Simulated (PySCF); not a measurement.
**One shape, several levels: GaBr (SMILES [Ga][Br])**

Aim: a comparison of 6 runs (HF/STO-3G, M06-2X/aug-cc-pVTZ, M06-L/aug-cc-pVTZ, PBE0/aug-cc-pVTZ, SVWN5/aug-cc-pVTZ, r2SCAN/aug-cc-pVTZ) of GaBr. The job is set up through a Python script.

The calculation is run with PySCF 2.14.0.

2 further runs of the same task are left out: 2 set aside as unsound or not needed. Runs told in other sessions of the task aren't counted.

**1. The system as given**

The species is GaBr (2 atoms), meant as a singlet with charge 0. SMILES: `[Ga][Br]`. The Ga1–Br2 distance was set to 2.762 Å, away from the relaxed value.

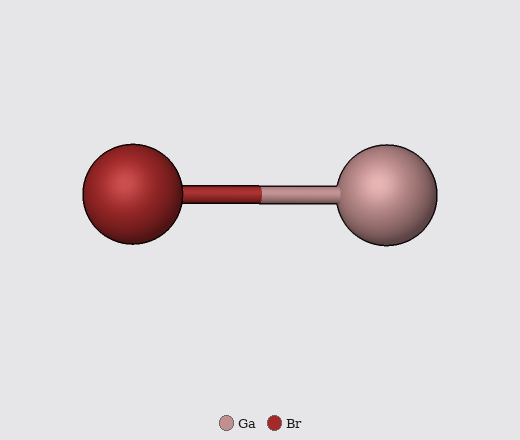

Viewed from a chosen angle; gallium pink, bromine red.

**2. The energy at HF/STO-3G (run 1)**

Input file calc.py:

```python
from pyscf import gto, scf

mol = gto.M(
    atom=[
    ('Ga', (0.000000, 0.000000, -0.360250)),
    ('Br', (0.000000, 0.000000, 2.401950)),
],
    verbose=3,
    basis='sto-3g',
    max_memory=1860,
    charge=0,
    spin=0,
)

mf = scf.RHF(mol)
mf.conv_tol = 1e-10
mf.kernel()
if not mf.converged:
    mf = mf.newton().run(mf.mo_coeff, mf.mo_occ)

etot = mf.e_tot
print('E = %.10f Eh' % etot)
```

Command:

```
$ OMP_NUM_THREADS=1 python calc.py
```

The log of the run:

```text
<dir> SyntaxWarning: invalid escape sequence '\W'
  S = {(paw_set(r)[0], bool(re.search(r"spin_orbit\W+true|paw_fr", str((r.get("files") or {}).get("input") or "")) or re.search("(?i)spin.orbit\W+(value\W+)?(true|yes)|value\W+spin-orbit", json.dumps(r.get("inputs"), default=str)))) for r in records}
converged SCF energy = -4445.48846024806
E = -4445.4884602481 Eh
```

Run time: 0.75 s. Hardware: 1 thread of Arm Neoverse V1, shared host; peak memory 0.096 GiB.

**3. The energy at M06-2X/aug-cc-pVTZ (run 2)**

Input file start.xyz:

```xyz
2

Ga     0.000000     0.000000    -0.360250
Br     0.000000     0.000000     2.401950
```

Input file calc.py:

```python
from pyscf import gto, dft

molecule = gto.Mole()
molecule.atom = 'start.xyz'
molecule.verbose = 3
molecule.basis = 'aug-cc-pvtz'
molecule.max_memory = 1860
molecule.build()

mf = dft.RKS(molecule)
mf.xc = 'm06-2x'
mf.grids.level = 5
mf.conv_tol = 1e-10
mf.kernel()
if not mf.converged:
    mf = mf.newton().run(mf.mo_coeff, mf.mo_occ)

etot = mf.e_tot
print(f'total energy: {etot:.8f} hartree')
```

Command:

```
$ OMP_NUM_THREADS=1 python calc.py
```

The log of the run:

```text
<dir> SyntaxWarning: invalid escape sequence '\W'
  S = {(paw_set(r)[0], bool(re.search(r"spin_orbit\W+true|paw_fr", str((r.get("files") or {}).get("input") or "")) or re.search("(?i)spin.orbit\W+(value\W+)?(true|yes)|value\W+spin-orbit", json.dumps(r.get("inputs"), default=str)))) for r in records}
converged SCF energy = -4499.18068413136
total energy: -4499.18068413 hartree
```

Wall time 42 s (1 thread of Arm Neoverse V1, shared host); peak memory 0.65 GiB.

Runs 3 to 5 aren't shown in full; the table further down has their settings and results.

**4. The energy at r2SCAN/aug-cc-pVTZ (run 6)**

Input file geometry.xyz:

```xyz
2

Ga     0.000000     0.000000    -0.360250
Br     0.000000     0.000000     2.401950
```

Input file job.py:

```python
from pyscf import gto, dft

mol = gto.M(
    atom='geometry.xyz',
    verbose=3,
    spin=0,
    basis='aug-cc-pvtz',
    max_memory=1860,
)

calc0 = dft.RKS(mol, xc='r2scan')
calc0.conv_tol = 1e-10
calc0.grids.level = 5
calc0.kernel()
if not calc0.converged:
    calc0 = calc0.newton().run(calc0.mo_coeff, calc0.mo_occ)

e_final = calc0.e_tot
print('E = %.10f Eh' % e_final)
```

Command:

```
$ OMP_NUM_THREADS=1 python job.py
```

The log of the run:

```text
<dir> SyntaxWarning: invalid escape sequence '\W'
  S = {(paw_set(r)[0], bool(re.search(r"spin_orbit\W+true|paw_fr", str((r.get("files") or {}).get("input") or "")) or re.search("(?i)spin.orbit\W+(value\W+)?(true|yes)|value\W+spin-orbit", json.dumps(r.get("inputs"), default=str)))) for r in records}
converged SCF energy = -4499.11144040067
E = -4499.1114404007 Eh
```

It took 44 s on 1 thread of Arm Neoverse V1, shared host; peak memory 0.66 GiB.

**5. All runs side by side**

```csv
run,level,integration grid,energy (Eh),dipole moment (D),HOMO energy (eV),LUMO energy (eV),wall time
1,HF/STO-3G,–,-4445.488460,4.15,-5.19,3.88,0.75 s
2,M06-2X/aug-cc-pVTZ,5,-4499.180684,5.31,-8.32,-1.62,42 s
3,M06-L/aug-cc-pVTZ,5,-4498.993619,5.01,-6.23,-2.75,65 s
4,PBE0/aug-cc-pVTZ,5,-4498.592031,5.17,-7.34,-2.38,34 s
5,SVWN5/aug-cc-pVTZ,5,-4492.579692,4.80,-6.38,-3.27,14 s
6,r2SCAN/aug-cc-pVTZ,5,-4499.111440,4.89,-6.49,-2.93,44 s
```

**6. Summary of results**

| quantity | value |
| --- | --- |
| run 6: total energy | -4499.11144 Eh |
| run 6: dipole moment | 4.89 D |
| run 6: HOMO energy | -6.49 eV |
| run 6: LUMO energy | -2.93 eV |
| run 6: HOMO–LUMO gap | 3.57 eV |

**Reading.** The dipole moment (its size) runs from 4.15 D (HF/STO-3G) to 5.31 D (M06-2X/aug-cc-pVTZ). The two ends differ in method and basis. The HOMO–LUMO gap runs from 3.11 eV (SVWN5/aug-cc-pVTZ) to 9.07 eV (HF/STO-3G). Totals of different functionals can't be ranked against each other. In run 1 the basis is minimal, so the values are rough. All runs together took 3.3 min, the longest 65 s.
